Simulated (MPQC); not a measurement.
# SiH4S (sulfanylsilane) at 6 levels

Aim: a comparison of 6 runs (HF/STO-3G, HF/3-21G, HF/def2-SVP, PBE0/def2-SVP, MP2/3-21G, MP2/def2-TZVP) of SiH4S (sulfanylsilane). 

The calculation is run with MPQC 2.3.1.

1 further run of the same task is left out (set aside as unsound or not needed).

## Step 1: The molecule

SiH4S has 6 atoms, charge 0, and is taken as a singlet. SMILES: `[SiH3]S`. Geometry: relaxed at PBE0-D4/def2-TZVP.

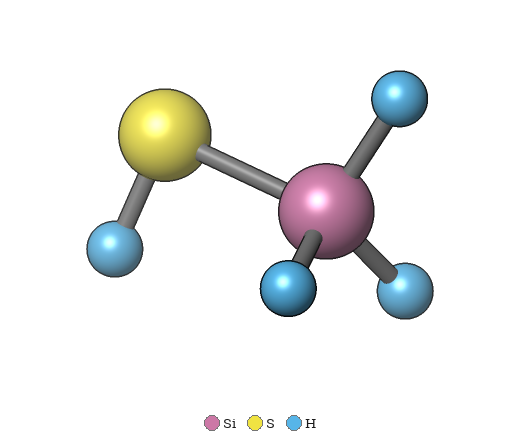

The structure, seen from a chosen angle (silicon pink, sulfur yellow, hydrogen blue).

## Step 2: Energy and forces at HF/STO-3G (run 1)

mol.in

```
% H4SSi
molecule<Molecule>: (
  symmetry = c1
  unit = bohr
  { atoms geometry } = {
    Si [ -0.32087550    -0.49775386    -0.82392059 ]
    S  [ 1.71454851    -0.02381055     2.63201055 ]
    H  [ -3.07987564    -0.14040665    -0.45655783 ]
    H  [ 0.20522426    -3.13373283    -1.61099152 ]
    H  [ 0.56653989     1.28728144    -2.79887336 ]
    H  [ 0.99418491     2.38729101     2.97121639 ]
  }
)
basis<GaussianBasisSet>: (
  name = "STO-3G"
  molecule = $:molecule
  basisdir = "."
  puream = yes
)
mpqc: (
  checkpoint = no
  savestate = no
  restart = no
  do_energy = yes
  do_gradient = yes
  optimize = no
  mole<CLHF>: (
    molecule = $:molecule
    basis = $:basis
    total_charge = 0
    memory = 1000000000
    print_evals = yes
    print_npa = yes
    maxiter = 120
    value_accuracy = 1e-08
    guess_wavefunction<CLHF>: (
      molecule = $:molecule
      total_charge = 0
      memory = 1000000000
      value_accuracy = 1e-3
      basis<GaussianBasisSet>: (
        name = "MINI (Huzinaga)"
        molecule = $:molecule
      )
    )
  )
)
```

The basis set STO-3G is read from a file made from the Basis Set Exchange's data (not shown).

On the command line:

```console
$ mpqc mol.in > mol.out
```

The program printed:

```text
MPQC: Massively Parallel Quantum Chemistry
[...]
      CLSCF::init: total charge = 0
[...]
      nbasis = 22
[...]
      iter     1 energy = -684.9396924794 delta = 4.91157e-01
[...]
  LUMO is    18   A =   0.398257
  total scf energy = -681.1107135172
[...]
Value of the MolecularEnergy: -681.1107135172
  Gradient of the MolecularEnergy:
      1    0.0049835946
      2    0.0081663426
      3    0.0127103903
      4    0.0111996760
      5   -0.0123364691
      6    0.0099463538
      7   -0.0310694461
      8    0.0040044734
      9    0.0045958295
     10    0.0084262149
     11   -0.0301761553
     12   -0.0052615571
[...]
      symmetry = c1
[...]
```

Run time: 0.32 s. Hardware: 1 thread of AMD EPYC 7B13 (Zen 3), shared host.

## Step 3: Energy and gradient at HF/3-21G (run 2)

mol.in

```
% emacs should use -*- KeyVal -*- mode
molecule<Molecule>: (
    symmetry = c1
    unit = angstrom
    { atoms geometry } = {
        Si [ -0.169800      -0.263400      -0.436000 ]
        S  [ 0.907300      -0.012600       1.392800 ]
        H  [ -1.629800      -0.074300      -0.241600 ]
        H  [ 0.108600      -1.658300      -0.852500 ]
        H  [ 0.299800       0.681200      -1.481100 ]
        H  [ 0.526100       1.263300       1.572300 ]
    }
)
basis<GaussianBasisSet>: (
    name = "3-21G"
    molecule = $:molecule
    basisdir = "."
    puream = yes
)
mpqc: (
    checkpoint = no
    savestate = no
    restart = no
    do_energy = yes
    do_gradient = yes
    optimize = no
    mole<CLHF>: (
        molecule = $:molecule
        basis = $:basis
        total_charge = 0
        memory = 1000000000
        print_evals = yes
        print_npa = yes
        maxiter = 120
        value_accuracy = 1e-08
        guess_wavefunction<CLHF>: (
            molecule = $:molecule
            total_charge = 0
            memory = 1000000000
            value_accuracy = 1e-3
            basis<GaussianBasisSet>: (
                name = "STO-3G"
                molecule = $:molecule
            )
        )
    )
)
```

The basis set 3-21G is read from a file made from the Basis Set Exchange's data (not shown).

On the command line:

```console
$ mpqc mol.in > mol.out
```

The program printed:

```text
MPQC: Massively Parallel Quantum Chemistry
[...]
      CLSCF::init: total charge = 0
[...]
      nbasis = 22
[...]
      iter     1 energy = -680.6949007397 delta = 5.05537e-01
[...]
  LUMO is    18   A =   0.119916
  total scf energy = -685.2722324816
[...]
Value of the MolecularEnergy: -685.2722324816
  Gradient of the MolecularEnergy:
      1    0.0165016440
      2    0.0121702209
      3    0.0330487510
      4   -0.0131433623
      5   -0.0057409923
      6   -0.0239416741
      7   -0.0010317848
      8   -0.0003009240
      9   -0.0005762236
     10    0.0008801760
     11   -0.0010480696
     12    0.0007354645
[...]
      symmetry = c1
[...]
```

Wall time 0.68 s (1 thread of AMD EPYC 7B13 (Zen 3), shared host).

Run 3 isn't shown in full; the table further down has it.

## Step 4: Energy and forces at PBE0/def2-SVP (run 4)

job.in

```
molecule<Molecule>: (
    symmetry = c1
    unit = bohr
    { atoms geometry } = {
        Si [ -0.32087550  -0.49775386  -0.82392059 ]
        S  [ 1.71454851  -0.02381055   2.63201055 ]
        H  [ -3.07987564  -0.14040665  -0.45655783 ]
        H  [ 0.20522426  -3.13373283  -1.61099152 ]
        H  [ 0.56653989   1.28728144  -2.79887336 ]
        H  [ 0.99418491   2.38729101   2.97121639 ]
    }
)
basis<GaussianBasisSet>: (
    name = "def2-SVP"
    molecule = $:molecule
    basisdir = "."
    puream = yes
)
mpqc: (
    checkpoint = no
    savestate = no
    restart = no
    do_energy = yes
    do_gradient = yes
    optimize = no
    mole<CLKS>: (
        molecule = $:molecule
        basis = $:basis
        total_charge = 0
        memory = 1000000000
        print_evals = yes
        print_npa = yes
        maxiter = 120
        value_accuracy = 1e-08
        functional<SumDenFunctional>: (
            a0 = 0.25
            coefs = [ 0.75 1 ]
            funcs: [ <PBEXFunctional>: () <PBECFunctional>: () ]
        )
        integrator<RadialAngularIntegrator>: ( grid = xfine )
        guess_wavefunction<CLHF>: (
            molecule = $:molecule
            total_charge = 0
            memory = 1000000000
            value_accuracy = 1e-3
            basis<GaussianBasisSet>: (
                name = "STO-3G"
                molecule = $:molecule
            )
        )
    )
)
```

The basis set def2-SVP is read from a file made from the Basis Set Exchange's data (not shown).

On the command line:

```console
$ mpqc job.in > job.out
```

The program printed:

```text
MPQC: Massively Parallel Quantum Chemistry
[...]
      CLSCF::init: total charge = 0
[...]
      nbasis = 22
[...]
      iter     1 energy = -680.6949006392 delta = 5.05537e-01
[...]
  Integrated electron density error = 0.000032905135
  iter     1 energy = -689.2805596001 delta = 1.91698e-01
  Integrated electron density error = 0.000009526896
  iter     2 energy = -689.5793539022 delta = 3.86340e-02
[...]
  Integrated electron density error = -0.000000093719
  iter    11 energy = -689.6181415336 delta = 2.96754e-07
  Integrated electron density error = -0.000000093713
  iter    12 energy = -689.6181415336 delta = 4.05226e-08
  Integrated electron density error = -0.000000093713
  iter    13 energy = -689.6181415336 delta = 1.66653e-08
[...]
  LUMO is    18   A =   0.019257
  total scf energy = -689.6181415336
[...]
  Integrated electron density error = -0.000000097270
  Total Gradient:
[...]
Value of the MolecularEnergy: -689.6181415336
  Gradient of the MolecularEnergy:
      1   -0.0001252650
      2    0.0000226109
      3   -0.0002049486
      4   -0.0030255165
      5    0.0033251414
      6   -0.0026869579
      7    0.0031506669
      8   -0.0002943809
      9    0.0000662089
     10   -0.0003272140
     11    0.0026485529
     12    0.0011049540
[...]
        symmetry = c1
[...]
```

It took 28 s on 1 thread of AMD EPYC 7B13 (Zen 3), shared host; peak memory 0.18 GiB.

Run 5 isn't shown in full; the table further down has it.

## Step 5: Energy and gradient at MP2/def2-TZVP (run 6)

input.in

```
% H4SSi
molecule<Molecule>: (
   symmetry = c1
   unit = angstrom
   { atoms geometry } = {
      Si [ -0.169800 -0.263400 -0.436000 ]
      S  [ 0.907300 -0.012600 1.392800 ]
      H  [ -1.629800 -0.074300 -0.241600 ]
      H  [ 0.108600 -1.658300 -0.852500 ]
      H  [ 0.299800 0.681200 -1.481100 ]
      H  [ 0.526100 1.263300 1.572300 ]
   }
)
basis<GaussianBasisSet>: (
   name = "def2-TZVP"
   molecule = $:molecule
   basisdir = "."
   puream = yes
)
mpqc: (
   checkpoint = no
   savestate = no
   restart = no
   do_energy = yes
   do_gradient = yes
   optimize = no
   mole<MBPT2>: (
      molecule = $:molecule
      basis = $:basis
      memory = 1000000000
      method = mp
      nfzc = 10
      reference<CLHF>: (
         molecule = $:molecule
         basis = $:basis
         total_charge = 0
         memory = 1000000000
         print_evals = yes
         maxiter = 120
         value_accuracy = 1e-08
         guess_wavefunction<CLHF>: (
            molecule = $:molecule
            total_charge = 0
            memory = 1000000000
            value_accuracy = 1e-3
            basis<GaussianBasisSet>: (
               name = "3-21G"
               molecule = $:molecule
            )
         )
      )
   )
)
```

The basis set def2-TZVP is read from a file made from the Basis Set Exchange's data (not shown).

On the command line:

```console
$ mpqc -o input.out input.in
```

The program printed:

```text
MPQC: Massively Parallel Quantum Chemistry
[...]
      CLSCF::init: total charge = 0
[...]
      nbasis = 34
[...]
      iter     1 energy = -684.6071286558 delta = 2.83152e-01
[...]
  LUMO is    18   A =   0.112058
  total scf energy = -688.8373453183
[...]
  MP2 correlation energy [au]:         -0.295401676063
  MP2 energy [au]:                   -689.132746994362
[...]
Value of the MolecularEnergy: -689.1327469944
  Gradient of the MolecularEnergy:
      1    0.0021143779
      2    0.0005598507
      3    0.0036175986
      4   -0.0000209363
      5   -0.0021572494
      6   -0.0013379285
      7   -0.0031335052
      8    0.0002705073
      9    0.0003176288
     10    0.0005196757
     11   -0.0026735989
     12   -0.0008194557
[...]
        symmetry = c1
[...]
```

It took 50 s on 1 thread of AMD EPYC 7B13 (Zen 3), shared host; peak memory 0.5 GiB.

## Step 6: Overview of the runs

```tsv
run	level	starting guess	integration grid	energy (Eh)	HOMO energy (eV)	LUMO energy (eV)	HOMO–LUMO gap (eV)	wall time
1	HF/STO-3G	MINI (Huzinaga)	–	-681.110714	-7.12	10.84	17.96	0.32 s
2	HF/3-21G	STO-3G	–	-685.272232	-10.47	3.26	13.73	0.68 s
3	HF/def2-SVP	STO-3G	–	-688.593795	-10.28	3.91	14.19	3.9 s
4	PBE0/def2-SVP	STO-3G	xfine	-689.618142	-7.38	0.52	7.91	28 s
5	MP2/3-21G	STO-3G	–	-685.385349	-10.47	3.26	13.73	1.6 s
6	MP2/def2-TZVP	3-21G	–	-689.132747	-10.34	3.05	13.39	50 s
```

## Step 7: Outcome

```
                                           quantity          value
                                run 6: total energy  -689.13275 Eh
         run 6: HOMO energy (Hartree–Fock orbitals)      -10.34 eV
         run 6: LUMO energy (Hartree–Fock orbitals)        3.05 eV
       run 6: HOMO–LUMO gap (Hartree–Fock orbitals)       13.39 eV
run 6: correlation energy (10 core orbitals frozen)     -295.4 mEh
                    run 6: largest force on an atom     0.217 eV/Å
```

What this shows: Over runs 1, 2, 3, 4 the HOMO–LUMO gap runs from 7.91 eV (PBE0/def2-SVP) to 17.96 eV (HF/STO-3G). The two ends differ in method and basis. In run 1 the basis is minimal, so the values are rough. All runs together took 84 s, the longest 50 s.
